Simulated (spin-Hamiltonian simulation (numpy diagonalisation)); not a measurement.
# Trapped hydrogen: spin levels against field

Levels of a spin Hamiltonian for a trapped hydrogen atom with the field along x. Spin S = 1/2; g = 2.0014; A(¹H) = 1431, 1426 and 1431 MHz along x, y and z.

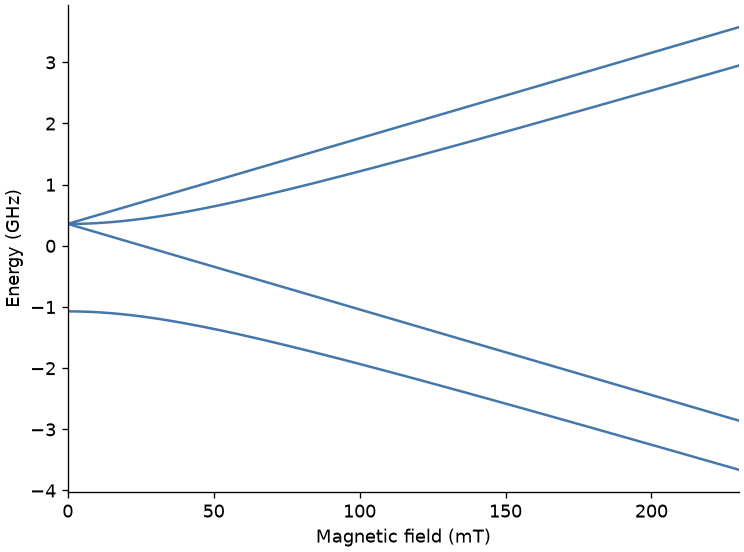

The diagram has 4 levels: 2S + 1 = 2 for the electron spin times 2I + 1 = 2 for the ¹H nucleus. At zero field they fall into three groups between 0 and 1430 MHz above the lowest. The splitting comes from the hyperfine coupling alone. Towards strong fields the slopes approach ±g μ_B/2h = ±14.0 GHz/T.

Values given without a source come from calculations.
